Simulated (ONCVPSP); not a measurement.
## Pseudopotential generation for Tl

System: thallium (Tl, Z = 81), core [Xe], reference valence 4f14 5d10 6s1.5 6p1.5, valence charge 27.
Method: ONCV potential, PBEsol, scalar-relativistic, made with ONCVPSP 4.0.1.

Input file:
```
# ATOM AND REFERENCE CONFIGURATION
# atsym  z   nc   nv     iexc    psfile
  Tl 81.00   11    4  -116133      upf
#
#   n    l    f
    1    0    2.00
    2    0    2.00
    2    1    6.00
    3    0    2.00
    3    1    6.00
    3    2   10.00
    4    0    2.00
    4    1    6.00
    4    2   10.00
    5    0    2.00
    5    1    6.00
    4    3   14.00
    5    2   10.00
    6    0    1.50
    6    1    1.50
#
# PSEUDOPOTENTIAL AND OPTIMIZATION
# lmax
    3
#
#   l,   rc,      ep,       ncon, nbas, qcut
    0    2.10    0.00    3    7    2.60
    1    2.40    0.00    4    7    3.80
    2    1.15    0.00    3    6    8.50
    3    0.75    0.00    5   10   20.30
#
# LOCAL POTENTIAL
# lloc, lpopt,  rc(5),   dvloc0
    4    5    0.50    0.00
#
# VANDERBILT-KLEINMAN-BYLANDER PROJECTORs
# l, nproj, debl
    0    2    3.20
    1    2    1.60
    2    3    1.70
    3    2    1.10
#
# MODEL CORE CHARGE
# icmod, fcfact, rcfact
    0    0.00    0.00
#
# LOG DERIVATIVE ANALYSIS
# epsh1, epsh2, depsh
   -6.00    5.00    0.04
#
# OUTPUT GRID
# rlmax, drl
    6.00    0.01
#
# TEST CONFIGURATIONS
# ncnf
    4
# nvcnf
#   n    l    f
    4
    4    3   14.00
    5    2   10.00
    6    0    2.00
    6    1    1.00
#
    4
    4    3   14.00
    5    2   10.00
    6    0    2.00
    6    1    0.00
#
    4
    4    3   14.00
    5    2   10.00
    6    0    1.00
    6    1    0.00
#
    4
    4    3   14.00
    5    2    9.00
    6    0    0.00
    6    1    0.00
#
```

Hardware: 1 CPU thread, shared host.

Run as:
```bash
oncvpsp.x < Tl.dat > Tl.out
```

Output (extracts):
```
ONCVPSP  (Optimized Norm-Conservinng Vanderbilt PSeudopotential)
scalar-relativistic version 4.0.1

#   n    l    f        energy (Ha)
    1    0    2.00    -3.1461129E+03
    2    0    2.00    -5.6019646E+02
    2    1    6.00    -4.8179253E+02
    3    0    2.00    -1.3373520E+02
    3    1    6.00    -1.1117616E+02
    3    2   10.00    -8.7819036E+01
    4    0    2.00    -2.9863913E+01
    4    1    6.00    -2.2470395E+01
    4    2   10.00    -1.3812253E+01
    5    0    2.00    -4.8526514E+00
    5    1    6.00    -2.8331763E+00
    4    3   14.00    -4.2290696E+00
    5    2   10.00    -6.0371152E-01
    6    0    1.50    -3.7667711E-01
    6    1    1.50    -1.0277356E-01

Reference configufation results
  iterations    26
  all-electron total energy (Ha)   -2.02403341D+04

Begin loop to  construct optimized pseudo wave functions
and semi-local pseudopoentials for all angular momenta

   Wellstate for l =  0  n =  8
     eigenvalue =   2.8233
     asymptotic potential =   3.3233
     half-point radius =  3.5679

Calculating optimized projector #   1

 for l=   0

    Fraction of norm inside rc  0.384689
    Optimizing pswf for qcut=   2.60 a_B^-1,  ecut=   3.38 Ha
    Residual kinetic energy error=  9.54D-03 Ha

    Energy error per electron        Cutoff
         Ha          eV             Ha
         0.01000     0.27211        3.41
         0.00100     0.02721       23.16
         0.00010     0.00272       40.20
         0.00001     0.00027       77.66

Calculating optimized projector #   2

 for l=   0

    Fraction of norm inside rc  0.121773
    Optimizing pswf for qcut=   2.60 a_B^-1,  ecut=   3.38 Ha
    Residual kinetic energy error=  2.69D-01 Ha

    Energy error per electron        Cutoff
         Ha          eV             Ha
         0.01000     0.27211       12.39
         0.00100     0.02721       37.14
         0.00010     0.00272       45.02
         0.00001     0.00027       75.23

   Wellstate for l =  1  n =  8
     eigenvalue =   1.4972
     asymptotic potential =   1.9972
     half-point radius =  5.2437

Calculating optimized projector #   1

 for l=   1

    Fraction of norm inside rc  0.189949
    Optimizing pswf for qcut=   3.79 a_B^-1,  ecut=   7.20 Ha
    Residual kinetic energy error=  1.50D-05 Ha

    Energy error per electron        Cutoff
         Ha          eV             Ha
         0.01000     0.27211        1.10
         0.00100     0.02721        4.59
         0.00010     0.00272        6.18
         0.00001     0.00027        7.80

Calculating optimized projector #   2

 for l=   1

    Fraction of norm inside rc  0.139100
    Optimizing pswf for qcut=   3.79 a_B^-1,  ecut=   7.20 Ha
    Residual kinetic energy error=  1.83D-03 Ha

    Energy error per electron        Cutoff
         Ha          eV             Ha
         0.01000     0.27211        4.65
         0.00100     0.02721       17.19
         0.00010     0.00272       33.55
         0.00001     0.00027       39.84

   Wellstate for l =  2  n =  6
     eigenvalue =   1.0963
     asymptotic potential =   1.5963
     half-point radius =  2.9644

   Wellstate for l =  2  n =  7
     eigenvalue =   2.7963
     asymptotic potential =   3.2963
     half-point radius =  3.1395

Calculating optimized projector #   1

 for l=   2

    Fraction of norm inside rc  0.376706
    Optimizing pswf for qcut=   8.50 a_B^-1,  ecut=  36.14 Ha
    Residual kinetic energy error=  1.21D-04 Ha

    Energy error per electron        Cutoff
         Ha          eV             Ha
         0.01000     0.27211       18.17
         0.00100     0.02721       22.59
         0.00010     0.00272       38.61
         0.00001     0.00027      103.52

Calculating optimized projector #   2

 for l=   2

    Fraction of norm inside rc  0.099731
    Optimizing pswf for qcut=   8.50 a_B^-1,  ecut=  36.14 Ha
    Residual kinetic energy error=  7.05D-05 Ha

    Energy error per electron        Cutoff
         Ha          eV             Ha
         0.01000     0.27211       17.04
         0.00100     0.02721       21.98
         0.00010     0.00272       27.47
         0.00001     0.00027      141.85

Calculating optimized projector #   3

 for l=   2

    Fraction of norm inside rc  0.065154
    Optimizing pswf for qcut=   8.50 a_B^-1,  ecut=  36.14 Ha
    Residual kinetic energy error=  2.09D-04 Ha

    Energy error per electron        Cutoff
         Ha          eV             Ha
         0.01000     0.27211       18.07
         0.00100     0.02721       23.33
         0.00010     0.00272       58.72
         0.00001     0.00027      107.22

WARNING wellstate: negative energy specified for n= 5 l=  3
WARNING scattering state with energy  0.25000000
WARNING will be used for the first projector

   Wellstate for l =  3  n =  5
     eigenvalue =   0.2500
     asymptotic potential =   0.7500
     half-point radius = 11.3537

Calculating optimized projector #   1

 for l=   3

    Fraction of norm inside rc  0.904856
    Optimizing pswf for qcut=  20.28 a_B^-1,  ecut= 205.62 Ha
    Residual kinetic energy error=  4.68D-03 Ha

    Energy error per electron        Cutoff
         Ha          eV             Ha
         0.01000     0.27211      195.54
         0.00100     0.02721      503.82
         0.00010     0.00272      748.96
         0.00001     0.00027      817.95

Calculating optimized projector #   2

 for l=   3

    Fraction of norm inside rc  0.000100
    Optimizing pswf for qcut=  20.28 a_B^-1,  ecut= 205.62 Ha
    Residual kinetic energy error=  2.48D-06 Ha

    Energy error per electron        Cutoff
         Ha          eV             Ha
         0.01000     0.27211        2.73
         0.00100     0.02721      107.01
         0.00010     0.00272      155.77
         0.00001     0.00027      188.79

Construct Vanderbilt / Kleinmman-Bylander projectors

B matrix Hermiticity error, ll=   0
   1   2   -2.7309E-04

  Orthonormal projector coefficients  3.7476E+01  2.6520E+00

B matrix Hermiticity error, ll=   1
   1   2   -7.1197E-05

  Orthonormal projector coefficients  1.1069E+01  1.0747E+00

B matrix Hermiticity error, ll=   2
   1   2    2.8553E-04
   1   3   -5.1711E-04
   2   3    1.5047E-04

  Orthonormal projector coefficients -1.8378E+03  2.1785E+01  1.5655E+00

B matrix Hermiticity error, ll=   3
   1   2    9.2296E-05

  Orthonormal projector coefficients -3.2008E+01 -1.5753E+01

Pseudoatom total energy -411.725770

Diagnostic tests using Vanderbilt-Kleinman-Bylander pseudopotentials
  1 or more projectors used as specified by nproj input data

   l    rcore       rmatch      e in        delta e   norm test  slope test

   0   2.1095213   2.1735710  -0.3766771   0.0000831   1.0001053   1.0017522
   0   2.1095213   2.1735710   2.8233229   0.0001388   1.0003292   1.0003292

   1   2.4062431   2.4793018  -0.1027736   0.0000004   1.0000212   1.0000148
   1   2.4062431   2.4793018   1.4972264   0.0000006   1.0002029   1.0002029

   2   1.1528900   1.1878942  -0.6037115   0.0000499   1.0001433   1.0003601
   2   1.1528900   1.1878942   1.0962885   0.0002054   1.0004654   1.0004654
   2   1.1528900   1.1878942   2.7962885   0.0001345   1.0006591   1.0006591

   3   0.7539304   0.7768213  -4.2290696  -0.0001209   1.0007654   1.0008304
   3   0.7539304   0.7768213   0.2500000   0.0001355   1.0012566   1.0012566

 Testing for bound ghosts
   n   l    E NL Schr. Eq   E Basis Diag.   E Cutoff

       0                      -53.708367     41.96  WARNING - GHOST(-)
       0                      -10.585828     41.96  WARNING - GHOST(-)
   1   0       -0.376594       -0.374523     41.96

       1                      -37.837353     38.01  WARNING - GHOST(-)
       1                       -3.434656     38.01  WARNING - GHOST(-)
   2   1       -0.102773       -0.091442     38.01

       2                    -1676.308904    193.37  WARNING - GHOST(-)
   3   2       -0.603662       -0.589285    193.37

   4   3       -4.229191       -4.228977   1076.41

 Testing for highly-localized positive-energy ghosts
       l    <radius>/rc     E Basis Diag.   E Cutoff

       0        0.654047        4.628927     41.96  WARNING - GHOST(+)

       2        0.375100        6.929804    193.37  WARNING - GHOST(+)

Test configuration 0

   n   l     f        eae           eps        diff
   1   0  2.0000-3146.11285960
   2   0  2.0000 -560.19646175
   2   1  6.0000 -481.79253254
   3   0  2.0000 -133.73520365
   3   1  6.0000 -111.17616009
   3   2 10.0000  -87.81903605
   4   0  2.0000  -29.86391288
   4   1  6.0000  -22.47039505
   4   2 10.0000  -13.81225343
   5   0  2.0000   -4.85265138
   5   1  6.0000   -2.83317626
   4   3 14.0000   -4.22906958   -4.22919051   -1.21D-04
   5   2 10.0000   -0.60371152   -0.60366161    4.99D-05
   6   0  1.5000   -0.37667711   -0.37659397    8.31D-05
   6   1  1.5000   -0.10277356   -0.10277314    4.19D-07

    Total energies and differences
      AE_ref= -2.02403341D+04  AE_tst= -2.02403341D+04  dif=  0.00D+00
      PS_ref= -4.11725770D+02  PS_tst= -4.11725770D+02  dif= -4.55D-13
      PSP excitation error=  4.55D-13

Test configuration 1

   n   l     f        eae           eps        diff
   1   0  2.0000-3146.07569238
   2   0  2.0000 -560.16000294
   2   1  6.0000 -481.75609672
   3   0  2.0000 -133.69848216
   3   1  6.0000 -111.13944245
   3   2 10.0000  -87.78238375
   4   0  2.0000  -29.82705092
   4   1  6.0000  -22.43354424
   4   2 10.0000  -13.77543432
   5   0  2.0000   -4.81566826
   5   1  6.0000   -2.79615169
   4   3 14.0000   -4.19224533   -4.19191253    3.33D-04
   5   2 10.0000   -0.56884188   -0.56813448    7.07D-04
   6   0  2.0000   -0.35266879   -0.35253331    1.35D-04
   6   1  1.0000   -0.08677160   -0.08682869   -5.71D-05

    Total energies and differences
      AE_ref= -2.02403341D+04  AE_tst= -2.02404691D+04  dif= -1.35D-01
      PS_ref= -4.11725770D+02  PS_tst= -4.11860678D+02  dif= -1.35D-01
      PSP excitation error= -3.68D-05

Test configuration 2

   n   l     f        eae           eps        diff
   1   0  2.0000-3146.34542310
   2   0  2.0000 -560.42876149
   2   1  6.0000 -482.02493616
   3   0  2.0000 -133.96714313
   3   1  6.0000 -111.40811385
   3   2 10.0000  -88.05099417
   4   0  2.0000  -30.09571251
   4   1  6.0000  -22.70220707
   4   2 10.0000  -14.04407601
   5   0  2.0000   -5.08443951
   5   1  6.0000   -3.06532999
   4   3 14.0000   -4.46088031   -4.45493021    5.95D-03
   5   2 10.0000   -0.83724118   -0.83530214    1.94D-03
   6   0  2.0000   -0.60185733   -0.60176790    8.94D-05

    Total energies and differences
      AE_ref= -2.02403341D+04  AE_tst= -2.02402799D+04  dif=  5.42D-02
      PS_ref= -4.11725770D+02  PS_tst= -4.11671237D+02  dif=  5.45D-02
      PSP excitation error= -2.98D-04

Test configuration 3

   n   l     f        eae           eps        diff
   1   0  2.0000-3146.73903039
   2   0  2.0000 -560.81894666
   2   1  6.0000 -482.41520015
   3   0  2.0000 -134.35760491
   3   1  6.0000 -111.79858084
   3   2 10.0000  -88.44123011
   4   0  2.0000  -30.48633057
   4   1  6.0000  -23.09277429
   4   2 10.0000  -14.43450406
   5   0  2.0000   -5.47461414
   5   1  6.0000   -3.45567489
   4   3 14.0000   -4.85124756   -4.83782837    1.34D-02
   5   2 10.0000   -1.21979812   -1.21748979    2.31D-03
   6   0  1.0000   -0.93435199   -0.93418472    1.67D-04

    Total energies and differences
      AE_ref= -2.02403341D+04  AE_tst= -2.02395139D+04  dif=  8.20D-01
      PS_ref= -4.11725770D+02  PS_tst= -4.10905080D+02  dif=  8.21D-01
      PSP excitation error= -4.59D-04

Test configuration 4

psatom: WARNING lschvkbb convergence error n,l,iter=   2   1   3
ea(ii),et,emin,emax -1.027731E-01 -1.130505E-01 -1.130505E-01 -1.130505E-01
run_config: WARNING for fully non-local PS atom, stg. 1
 WARNING no output for configuration 5
```

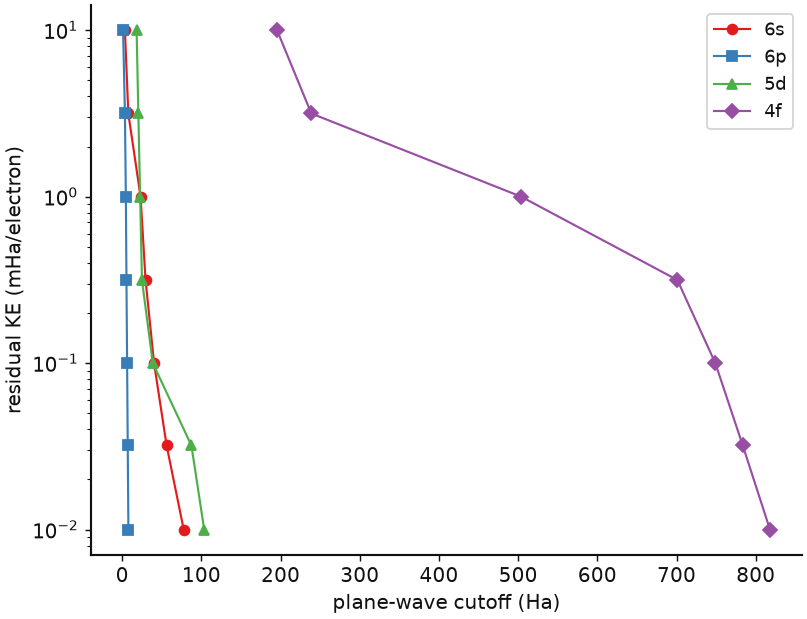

**Figure 1.** Residual kinetic energy of the pseudo-waves (the first of each channel, and further valence shells) beyond the plane-wave cutoff, as the generator prints it.

- Hardest wave at 1 mHa per electron: 4f, with rc = 0.75 bohr and qcut = 20.3 1/bohr. The optimisation minimises, but can't always remove, the kinetic energy above qcut²/2 = 206.0 Ha, and a larger rc would as a rule soften the wave at some cost in transferability.
- Cutoffs for 1 mHa per electron: 4f: 504 Ha; 6s: 23 Ha; 5d: 23 Ha; 6p: 4.6 Ha.
- Cutoffs for the occupied states: 504 Ha for 1 mHa and 749 Ha for 0.1 mHa per electron. The first is set by 4f. The potential isn't sound: its ghost test gives GHOST(-) flagged for s at -1461.5 eV, s at -288.1 eV, p at -1029.6 eV, p at -93.5 eV, d at -45614.7 eV; GHOST(+) flagged for s at 126.0 eV, d at 188.6 eV.

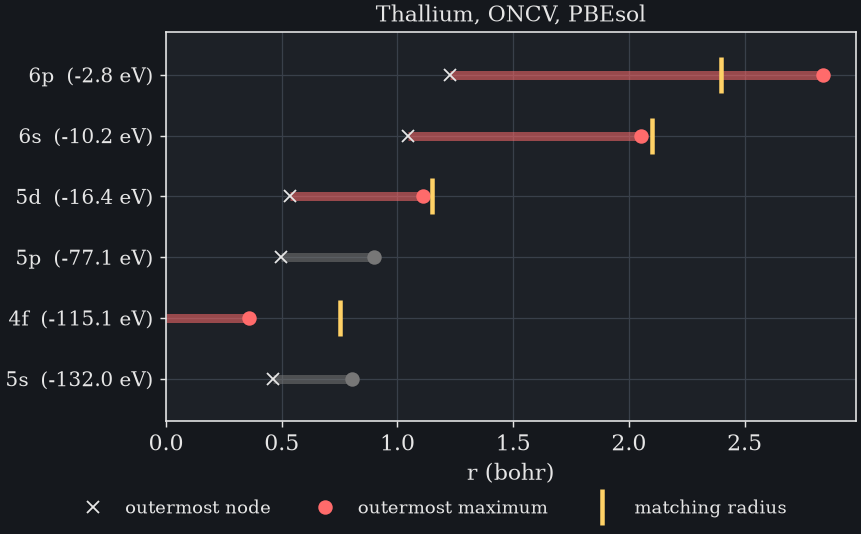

**Figure 2.** Outer shells of the all-electron reference atom: each bar runs from the outermost node (or the nucleus) to the outermost maximum of u(r); the tick is the radius chosen for the pseudo-wave. Shells without a tick have no pseudo-wave of their own. Levels, nodes and maxima are from ld1.x, scalar-relativistic.

- Radii against the shells: 4f: 0.75 bohr, outside the maximum; 5d: 1.15 bohr, outside the maximum; 6s: 2.10 bohr, outside the maximum; 6p: 2.40 bohr, between node and maximum.

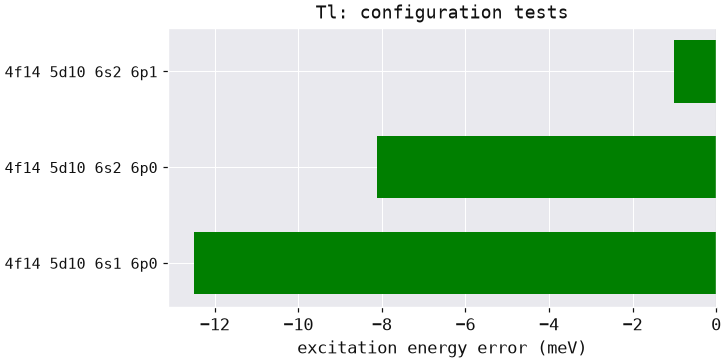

**Figure 3.** Errors, all-electron minus pseudo, of the energies of valence configurations relative to the unpolarised reference 4f14 5d10 6s1.5 6p1.5. Not all tests gave a result: 1 of 4 tests not solved.

- Worst configuration: 4f14 5d10 6s1 6p0 (charge +2): the error is -12 meV on an all-electron energy of +22.32 eV relative to the reference, or 0.056 %.
- Configurations within 10 meV and within 50 meV: 2 and 3 of 3.
- Errors in meV: 4f14 5d10 6s2 6p1: -1.0; 4f14 5d10 6s2 6p0: -8.1; 4f14 5d10 6s1 6p0: -12.

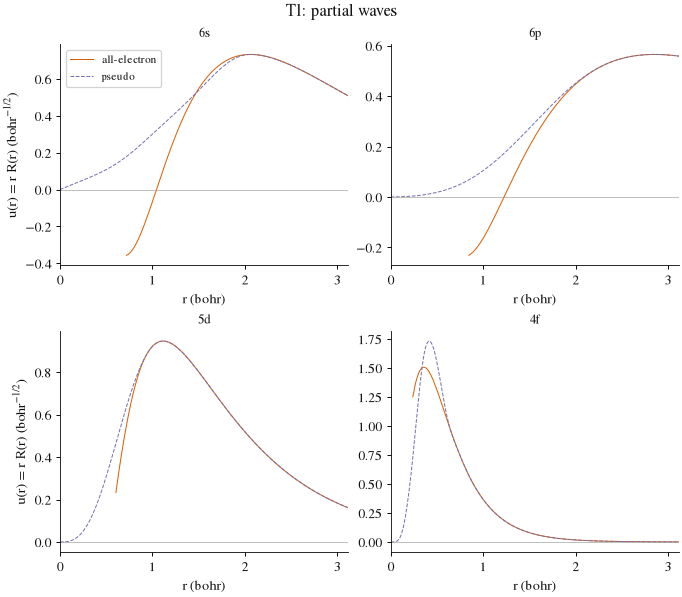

**Figure 4.** Pseudo-waves (dashed) against the all-electron radial functions (solid). The innermost oscillations of some all-electron curves aren't drawn. Reference configuration 4f14 5d10 6s1.5 6p1.5.

- Matching radii: 6s at 2.10 bohr; 6p at 2.40 bohr; 5d at 1.15 bohr; 4f at 0.75 bohr. The curves merge smoothly, so the plot gives these only roughly.
- Nodes of the pseudo-waves: 6s has no node; 6p has no node; 5d has no node; 4f has no node.
- Cutoffs needed: 504 Ha (loose) and 749 Ha (tight), as the cutoffs at which the residual kinetic energy of the hardest occupied pseudo-wave falls to 1 and 0.1 mHa per electron.

Key numbers:

- outcome: generated, with a ghost state
- cutoffs needed: 504 Ha and 749 Ha (the cutoffs at which the residual kinetic energy of the hardest occupied pseudo-wave falls to 1 and 0.1 mHa per electron)
- ghost test: GHOST(-) flagged for s at -1461.5 eV, s at -288.1 eV, p at -1029.6 eV, p at -93.5 eV, d at -45614.7 eV; GHOST(+) flagged for s at 126.0 eV, d at 188.6 eV
- configuration tests: 1 of 4 tests not solved
- largest excitation error among the tests solved: -12 meV (all-electron minus pseudo) for 4f14 5d10 6s1 6p0
- range over which the phases arctan(r R′/R) at the test radius agree within 0.05 rad (a looser test near the poles than one of phase shifts): s: between about -4.7 and 3.7 Ha; d: over the whole range computed; f: over the whole range computed; p: not judged, the stored energies step over a narrow level
- wall time: 7.7 s

Remarks:

The potential has a bound ghost state, so it can't be used as it stands. Warnings of the program, in the generation or the tests: wellstate: negative energy specified for n= 5 l= 3; psatom: WARNING lschvkbb convergence error n,l,iter= 2 1 3.
